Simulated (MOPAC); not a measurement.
## Run report: AlClF$_{2}$ (charge +1), geometry relaxation

The run: geometry relaxation of AlClF$_{2}$, charge +1, multiplicity 2. Method and program: MNDOD, unrestricted (MOPAC 23.2.5).

The geometry was optimised with MNDOD.

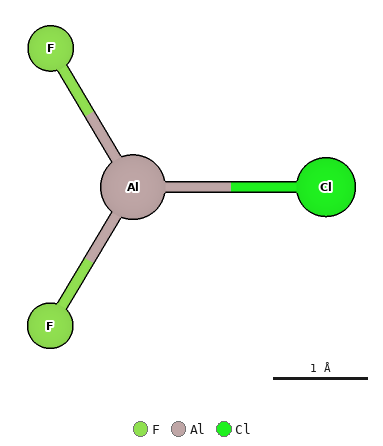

Fig. 1: The starting structure (ball-and-stick view, seen on its broad side). Sticks mark near contacts. Bond lengths as drawn: Al–Cl 2.07 Å and Al–F 1.73 Å.

### Input file (alclf2.mop)
```
MNDOD GNORM=0.05 CYCLES=300 CHARGE=1 DISP UHF AUX(PRECISION=9) THREADS=1
job AlClF2

F 1.041463 1 0.775621 1 1.203366 1
Al 0.051428 1 -0.037923 1 0.041830 1
F 0.271701 1 -1.738503 1 -0.183308 1
Cl -1.365042 1 1.001373 1 -1.053743 1
```

Run as:
```bash
mopac alclf2.mop
```

### Output
```
MOPAC v23.2.5
MNDOD CALCULATION RESULTS

 *  MNDOD      - The MNDOD Hamiltonian to be used
 *  UHF        - UNRESTRICTED HARTREE-FOCK CALCULATION
 *
 *
 *
 *                 CHARGE ON SYSTEM = +1
 *
 *
 *
 *  THREADS=1  - MULTI-THREADING NOT USED
 *  CYCLES=    - DO A MAXIMUM OF 300 STEPS
 *  GNORM      - EXIT WHEN GRADIENT NORM DROPS BELOW 0.050
 *  AUX        - OUTPUT AUXILIARY INFORMATION
 *  DISP       - PRINT DISPERSION AND HYDROGEN BOND ENERGIES
MNDOD GNORM=0.05 CYCLES=300 CHARGE=1 DISP UHF AUX(PRECISION=9) THREADS=1
 job AlClF2

   ATOM   CHEMICAL          X               Y               Z
  NUMBER   SYMBOL      (ANGSTROMS)     (ANGSTROMS)     (ANGSTROMS)

     1       F          1.04146300  *   0.77562100  *   1.20336600  *
     2      Al          0.05142800  *  -0.03792300  *   0.04183000  *
     3       F          0.27170100  *  -1.73850300  *  -0.18330800  *
     4      Cl         -1.36504200  *   1.00137300  *  -1.05374300  *

          CARTESIAN COORDINATES

    NO.       ATOM           X           Y           Z

     1         F          1.0415      0.7756      1.2034
     2        Al          0.0514     -0.0379      0.0418
     3         F          0.2717     -1.7385     -0.1833
     4        Cl         -1.3650      1.0014     -1.0537

           Empirical Formula: F2 Al Cl  =     4 atoms

      MOLECULAR POINT GROUP   :   C2v

          UHF CALCULATION, NO. OF ALPHA ELECTRONS =   12
                           NO. OF BETA  ELECTRONS =   11

          Geometry optimization using EF

          DIAGONAL MATRIX USED AS START HESSIAN
```

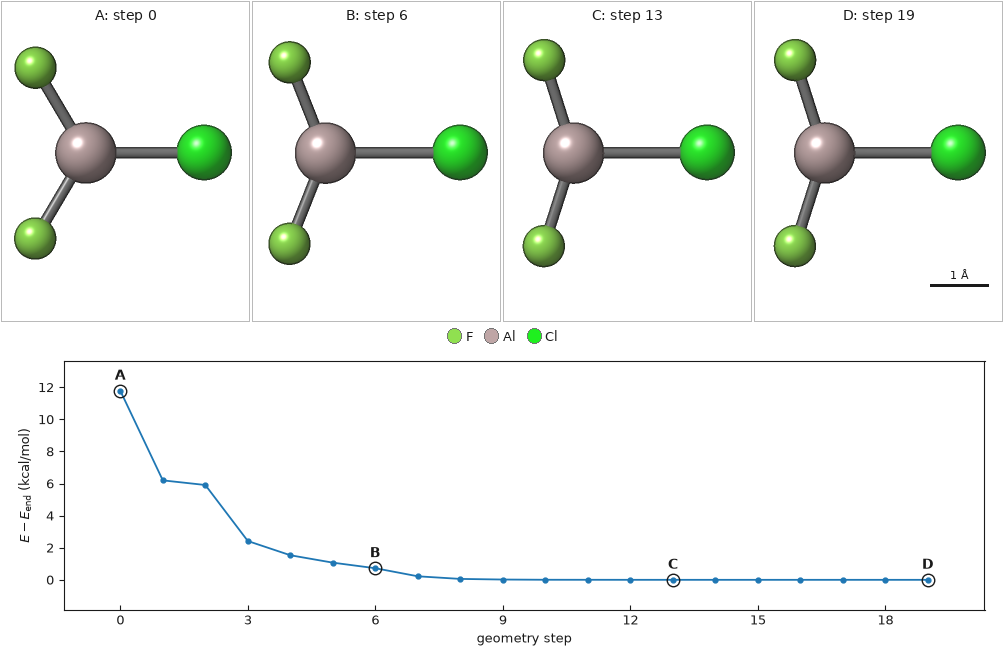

Fig. 2: Frames of the relaxation (ball-and-stick view, seen at a tilt) above the curves, on which the letters mark them (steps are counted from 0).

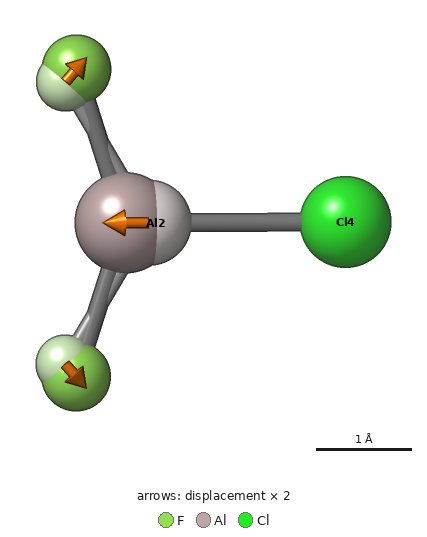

Fig. 3: Start (faint) and end (solid) with the displacements as orange arrows, magnified 2 times (ball-and-stick view, seen at a tilt). The two geometries are laid on each other by the best rigid fit. The atom that moves furthest after the best rigid fit is Al2 (0.25 Å). Largest moves by element: Al 0.25 Å, F 0.18 Å, Cl 0.02 Å. Among the contacts that change: Al2–Cl4 2.070 → 2.337 Å, Al2–F3 1.730 → 1.700 Å. Among the angles that change: F1–Al2–F3 118.5° → 144.5°, F1–Al2–Cl4 120.7° → 107.8°. Over 19 geometry steps the energy falls by 11.8 kcal/mol. Largest force component: 3 eV/Å at the start, 0.0011 eV/Å at the end. (Atoms are counted from 1 in the order of the input.)

```
 CYCLE:     1 TIME:   0.008 TIME LEFT:  2.00D  GRAD.:   122.410 HEAT:  45.13140
 CYCLE:     2 TIME:   0.000 TIME LEFT:  2.00D  GRAD.:   106.485 HEAT:  39.54637
 CYCLE:     3 TIME:   0.000 TIME LEFT:  2.00D  GRAD.:   133.638 HEAT:  39.25733
 CYCLE:     4 TIME:   0.008 TIME LEFT:  2.00D  GRAD.:    45.529 HEAT:  35.76500
 CYCLE:     5 TIME:   0.000 TIME LEFT:  2.00D  GRAD.:    27.375 HEAT:  34.87945
 CYCLE:     6 TIME:   0.008 TIME LEFT:  2.00D  GRAD.:    11.925 HEAT:  34.41730
 CYCLE:     7 TIME:   0.000 TIME LEFT:  2.00D  GRAD.:    14.890 HEAT:  34.07006
 CYCLE:     8 TIME:   0.000 TIME LEFT:  2.00D  GRAD.:    18.856 HEAT:  33.56718
 CYCLE:     9 TIME:   0.008 TIME LEFT:  2.00D  GRAD.:    10.802 HEAT:  33.40427
 CYCLE:    10 TIME:   0.000 TIME LEFT:  2.00D  GRAD.:     5.021 HEAT:  33.36535
 CYCLE:    11 TIME:   0.008 TIME LEFT:  2.00D  GRAD.:     1.043 HEAT:  33.35146
 CYCLE:    12 TIME:   0.000 TIME LEFT:  2.00D  GRAD.:     0.799 HEAT:  33.34980
 CYCLE:    13 TIME:   0.000 TIME LEFT:  2.00D  GRAD.:     0.409 HEAT:  33.34795
 CYCLE:    14 TIME:   0.008 TIME LEFT:  2.00D  GRAD.:     0.252 HEAT:  33.34746
 CYCLE:    15 TIME:   0.000 TIME LEFT:  2.00D  GRAD.:     0.135 HEAT:  33.34737
 CYCLE:    16 TIME:   0.000 TIME LEFT:  2.00D  GRAD.:     0.073 HEAT:  33.34734
 CYCLE:    17 TIME:   0.008 TIME LEFT:  2.00D  GRAD.:     0.060 HEAT:  33.34733
 CYCLE:    18 TIME:   0.000 TIME LEFT:  2.00D  GRAD.:     0.063 HEAT:  33.34732
 CYCLE:    19 TIME:   0.000 TIME LEFT:  2.00D  GRAD.:     0.070 HEAT:  33.34728
 CYCLE:    20 TIME:   0.000 TIME LEFT:  2.00D  GRAD.:     0.046 HEAT:  33.34728

     GRADIENT =  0.04632 IS LESS THAN CUTOFF =  0.05000

 -------------------------------------------------------------------------------
 MNDOD GNORM=0.05 CYCLES=300 CHARGE=1 DISP UHF AUX(PRECISION=9) THREADS=1
 job AlClF2

     GEOMETRY OPTIMISED USING EIGENVECTOR FOLLOWING (EF).
     SCF FIELD WAS ACHIEVED

                              MNDOD CALCULATION

          FINAL HEAT OF FORMATION =         33.34728 KCAL/MOL =     139.52503 KJ/MOL

          TOTAL ENERGY            =     -29218.79638 KCAL/MOL = ELECTRONIC ENERGY + CORE-CORE REPULSION
          ENERGY OF ATOMS         =      29252.14366 KCAL/MOL
                              SUM =         33.34728 KCAL/MOL
          DISPERSION ENERGY       =          0.00000 KCAL/MOL
                              SUM =         33.34728 KCAL/MOL = FINAL HEAT OF FORMATION

          TOTAL ENERGY            =      -1267.02209 EV
          ELECTRONIC ENERGY       =      -2317.22624 EV
          CORE-CORE REPULSION     =       1050.20415 EV
          COSMO AREA              =        109.41 SQUARE ANGSTROMS
          COSMO VOLUME            =         96.43 CUBIC ANGSTROMS

          GRADIENT NORM           =          0.04632          =       0.02316 PER ATOM
          IONIZATION POTENTIAL    =         18.663243 EV
          ALPHA SOMO LUMO (EV)    =        -19.120 -6.493
          BETA  SOMO LUMO (EV)    =        -18.663-11.073
          NO. OF ALPHA ELECTRONS  =         12
          NO. OF BETA  ELECTRONS  =         11
          MOLECULAR WEIGHT        =        100.4313         POINT GROUP:  C2v

          MOLECULAR DIMENSIONS (Angstroms)

            Atom       Atom       Distance
           Cl     4    F     1     3.28251
            F     3   Cl     4     2.81578
           Al     2   Cl     4     0.00030

          SCF CALCULATIONS        =         22

          WALL-CLOCK TIME         =      0.070 SECONDS
          COMPUTATION TIME        =      0.066 SECONDS

   ATOM   CHEMICAL          X               Y               Z
  NUMBER   SYMBOL      (ANGSTROMS)     (ANGSTROMS)     (ANGSTROMS)

     1       F          0.98816470  *   0.94991847  *   1.20122321  *
     2      Al          0.21481106  *  -0.15832245  *   0.17045348  *
     3       F          0.14782204  *  -1.78788598  *  -0.30801267  *
     4      Cl         -1.37787449  *   1.01496554  *  -1.07309504  *

                             CARTESIAN COORDINATES

   1    F        0.988164696     0.949918467     1.201223212
   2   Al        0.214811062    -0.158322446     0.170453480
   3    F        0.147822045    -1.787885985    -0.308012667
   4   Cl       -1.377874494     1.014965543    -1.073095041

           Empirical Formula: F2 Al Cl  =     4 atoms

      MOLECULAR POINT GROUP   :   C2v

          ALPHA EIGENVALUES
 -50.21944 -49.48253 -26.80945 -22.58239 -22.16836 -22.09959 -21.54290 -21.44911
 -20.98890 -19.82556 -19.63632 -19.11954  -6.49270  -5.85041  -4.21833  -1.78271
   6.83242   6.83820   8.35487   9.26640  10.77555  12.31276  12.32661  12.51691
  12.83518  12.88105

           BETA EIGENVALUES
 -50.16643 -49.42741 -24.34439 -22.45753 -21.86390 -21.65790 -21.53060 -21.43659
 -20.93852 -19.16553 -18.66324 -11.07286  -6.35103  -5.85500  -4.20761  -1.70922
   6.83046   6.83402   8.38527   9.40388  10.96412  12.98920  13.02214  13.70333
  13.94741  14.13432

              NET ATOMIC CHARGES AND DIPOLE CONTRIBUTIONS

  ATOM NO.   TYPE          CHARGE      No. of ELECS.   s-Pop       p-Pop       d-Pop
    1          F          -0.211524        7.2115     1.81002     5.40150
    2         Al           0.894247        2.1058     0.56526     1.11361     0.42688
    3          F          -0.211571        7.2116     1.81003     5.40155
    4         Cl           0.528848        6.4712     1.95976     4.49777     0.01363
 DIPOLE           X         Y         Z       TOTAL
 POINT-CHG.    -2.704     1.995    -2.113     3.970
 HYBRID         0.253    -0.186     0.197     0.371
 SUM           -2.451     1.809    -1.916     3.599

          ATOMIC ORBITAL ELECTRON POPULATIONS

     Atom    s        px        py        pz      x^2-y^2     xz        z^2       yz        xy
    1  F   1.81002   1.81679   1.79700   1.78771
    2 Al   0.56526   0.34333   0.43395   0.33632   0.09868   0.05003   0.07621   0.10647   0.09549
    3  F   1.81003   1.85995   1.69325   1.84834
    4 Cl   1.95976   1.70279   1.17045   1.62453   0.00246   0.00384   0.00148   0.00251   0.00333

                    (SZ)    =    0.500000
                    (S**2)  =    0.754738

          ATOMIC ORBITAL SPIN POPULATIONS

    Atom   Total    s     px     py     pz   x^2-y^2  xz     z^2    yz     xy
         Atomic
    1  F  0.0131  0.000  0.007  0.001  0.005
    2 Al -0.0221 -0.008 -0.008 -0.004 -0.006  0.002  0.001  0.001 -0.001  0.000
    3  F  0.0131  0.000  0.005  0.006  0.002
    4 Cl  0.9959  0.009  0.074  0.696  0.216 -0.000  0.000  0.000 -0.000 -0.000

 *                    *
 * JOB ENDED NORMALLY *
 *                    *

 TOTAL JOB TIME:             0.07 SECONDS

 == MOPAC DONE ==
```

### Trajectory as extended XYZ (Å, eV, eV/Å), 20 frames, from step=0 to step=19
```
4
Properties=species:S:1:pos:R:3:forces:R:3 step=0 energy=1.95708
F     1.0415    0.7756    1.2034   -0.5499   0.1573  -0.4885
Al    0.0514   -0.0379    0.0418    2.9571  -2.1676   2.2871
F     0.2717   -1.7385   -0.1833   -0.4274   0.5587  -0.2673
Cl   -1.3650    1.0014   -1.0537   -1.9798   1.4516  -1.5313
4
Properties=species:S:1:pos:R:3:forces:R:3 step=1 energy=1.71489
F     1.0357    0.7831    1.1589    1.7764   2.2991   2.1720
Al    0.1125   -0.1123    0.1794   -1.4736  -0.6891  -1.5594
F     0.2708   -1.7168   -0.2195   -0.2114  -1.6374  -0.5919
Cl   -1.4135    1.0449   -1.1147   -0.0914   0.0274  -0.0207
4
Properties=species:S:1:pos:R:3:forces:R:3 step=2 energy=1.70236
F     1.0798    0.8744    1.2290   -1.4827  -1.2014  -1.4647
Al    0.1276   -0.1846    0.1601    1.1959   3.9659   1.8839
F     0.2544   -1.7637   -0.2360   -0.0550  -2.4968  -0.7455
Cl   -1.4468    1.0754   -1.1371    0.3418  -0.2677   0.3263
4
Properties=species:S:1:pos:R:3:forces:R:3 step=3 energy=1.55092
F     1.0733    0.8716    1.2214   -0.7192  -0.3669  -0.5954
Al    0.1291   -0.1343    0.1807    0.7677  -0.6164   0.1121
F     0.2523   -1.8122   -0.2561   -0.3400   1.2351   0.2003
Cl   -1.4420    1.0691   -1.1348    0.2915  -0.2518   0.2830
4
Properties=species:S:1:pos:R:3:forces:R:3 step=4 energy=1.51252
F     1.0453    0.8410    1.1938    0.2639   0.7062   0.4963
Al    0.1313   -0.1246    0.1696   -0.0700  -0.5411  -0.4205
F     0.2480   -1.7689   -0.2422   -0.2580  -0.0881  -0.1658
Cl   -1.4202    1.0513   -1.1152    0.0641  -0.0770   0.0900
4
Properties=species:S:1:pos:R:3:forces:R:3 step=5 energy=1.49247
F     1.0478    0.8628    1.2029   -0.1685   0.1985  -0.0084
Al    0.1384   -0.1367    0.1709    0.2682   0.0003   0.0078
F     0.2388   -1.7782   -0.2518   -0.2269  -0.0797  -0.1399
Cl   -1.4215    1.0528   -1.1158    0.1272  -0.1191   0.1405
4
Properties=species:S:1:pos:R:3:forces:R:3 step=6 energy=1.47742
F     1.0398    0.8871    1.2055   -0.3042  -0.0388  -0.1974
Al    0.1518   -0.1457    0.1732    0.3560   0.1931   0.1552
F     0.2212   -1.7849   -0.2661   -0.1841  -0.0364  -0.0981
Cl   -1.4145    1.0477   -1.1093    0.1323  -0.1179   0.1402
4
Properties=species:S:1:pos:R:3:forces:R:3 step=7 energy=1.45561
F     1.0116    0.9401    1.2048   -0.3456  -0.3415  -0.3547
Al    0.1873   -0.1609    0.1769    0.3371   0.3060   0.2615
F     0.1747   -1.7945   -0.3002   -0.0669   0.1008   0.0139
Cl   -1.3907    1.0293   -1.0871    0.0754  -0.0652   0.0793
4
Properties=species:S:1:pos:R:3:forces:R:3 step=8 energy=1.44855
F     0.9975    0.9509    1.2002   -0.1867  -0.2127  -0.1969
Al    0.1998   -0.1616    0.1760    0.2043   0.1719   0.1567
F     0.1585   -1.7915   -0.3088   -0.0274   0.0537   0.0203
Cl   -1.3794    1.0197   -1.0766    0.0098  -0.0129   0.0200
4
Properties=species:S:1:pos:R:3:forces:R:3 step=9 energy=1.44686
F     0.9843    0.9531    1.1945    0.0726   0.0924   0.1059
Al    0.2113   -0.1592    0.1747   -0.0204  -0.1020  -0.0760
F     0.1464   -1.7858   -0.3127   -0.0003  -0.0243   0.0066
Cl   -1.3710    1.0119   -1.0685   -0.0518   0.0339  -0.0365
4
Properties=species:S:1:pos:R:3:forces:R:3 step=10 energy=1.44626
F     0.9875    0.9533    1.1968   -0.0030  -0.0075   0.0087
Al    0.2101   -0.1605    0.1749    0.0284  -0.0069  -0.0074
F     0.1489   -1.7881   -0.3117   -0.0025   0.0020   0.0117
Cl   -1.3741    1.0146   -1.0710   -0.0230   0.0124  -0.0131
4
Properties=species:S:1:pos:R:3:forces:R:3 step=11 energy=1.44618
F     0.9882    0.9521    1.1976   -0.0084  -0.0103   0.0017
Al    0.2103   -0.1604    0.1743    0.0258   0.0068  -0.0038
F     0.1499   -1.7884   -0.3103   -0.0047  -0.0015   0.0076
Cl   -1.3755    1.0156   -1.0720   -0.0126   0.0050  -0.0055
4
Properties=species:S:1:pos:R:3:forces:R:3 step=12 energy=1.44610
F     0.9880    0.9509    1.1990   -0.0058  -0.0053  -0.0003
Al    0.2124   -0.1601    0.1724    0.0088   0.0098  -0.0054
F     0.1500   -1.7890   -0.3085   -0.0041  -0.0005   0.0026
Cl   -1.3773    1.0166   -1.0728    0.0012  -0.0041   0.0031
4
Properties=species:S:1:pos:R:3:forces:R:3 step=13 energy=1.44608
F     0.9872    0.9507    1.1997   -0.0009  -0.0008   0.0015
Al    0.2141   -0.1598    0.1710   -0.0001   0.0067  -0.0048
F     0.1492   -1.7892   -0.3077   -0.0022  -0.0012   0.0003
Cl   -1.3776    1.0166   -1.0726    0.0033  -0.0047   0.0030
4
Properties=species:S:1:pos:R:3:forces:R:3 step=14 energy=1.44608
F     0.9866    0.9507    1.2000    0.0018   0.0008   0.0017
Al    0.2149   -0.1594    0.1701   -0.0030   0.0022  -0.0017
F     0.1486   -1.7892   -0.3075   -0.0004  -0.0002  -0.0006
Cl   -1.3775    1.0163   -1.0723    0.0015  -0.0028   0.0006
4
Properties=species:S:1:pos:R:3:forces:R:3 step=15 energy=1.44608
F     0.9867    0.9506    1.2000    0.0016   0.0006   0.0012
Al    0.2148   -0.1593    0.1701   -0.0014   0.0006  -0.0002
F     0.1486   -1.7891   -0.3075   -0.0003   0.0004  -0.0005
Cl   -1.3774    1.0162   -1.0723    0.0000  -0.0016  -0.0006
4
Properties=species:S:1:pos:R:3:forces:R:3 step=16 energy=1.44608
F     0.9869    0.9506    1.2000    0.0008  -0.0001   0.0007
Al    0.2145   -0.1592    0.1702    0.0008  -0.0003   0.0005
F     0.1487   -1.7890   -0.3076   -0.0005   0.0012  -0.0001
Cl   -1.3773    1.0161   -1.0723   -0.0011  -0.0008  -0.0012
4
Properties=species:S:1:pos:R:3:forces:R:3 step=17 energy=1.44608
F     0.9870    0.9505    1.2001    0.0004  -0.0002   0.0005
Al    0.2144   -0.1592    0.1702    0.0013  -0.0004   0.0006
F     0.1487   -1.7889   -0.3076   -0.0007   0.0012   0.0000
Cl   -1.3773    1.0161   -1.0723   -0.0011  -0.0007  -0.0011
4
Properties=species:S:1:pos:R:3:forces:R:3 step=18 energy=1.44607
F     0.9877    0.9501    1.2007   -0.0008  -0.0012  -0.0011
Al    0.2147   -0.1587    0.1703    0.0012   0.0008   0.0012
F     0.1483   -1.7884   -0.3077   -0.0007   0.0012  -0.0003
Cl   -1.3777    1.0155   -1.0728    0.0003  -0.0008   0.0001
4
Properties=species:S:1:pos:R:3:forces:R:3 step=19 energy=1.44607
F     0.9882    0.9499    1.2012   -0.0007  -0.0003  -0.0010
Al    0.2148   -0.1583    0.1705    0.0006   0.0000   0.0011
F     0.1478   -1.7879   -0.3080   -0.0004   0.0005  -0.0004
Cl   -1.3779    1.0150   -1.0731    0.0005  -0.0002   0.0003
```

### Results in brief

| quantity | value |
| --- | --- |
| outcome | converged |
| total energy | −46.562203 hartree |
| dispersion energy | 0.000000 hartree |
| heat of formation | 33.35 kcal/mol |
| basis functions | 26 |
| largest force | 0.001 eV/Å |
| ⟨S²⟩ | 0.755 |
| hardware | 1 thread of Arm Neoverse V1, 24 GiB of memory available, shared host |
| peak memory | 0.083 GiB |

MOPAC's energies along a path are heats of formation.
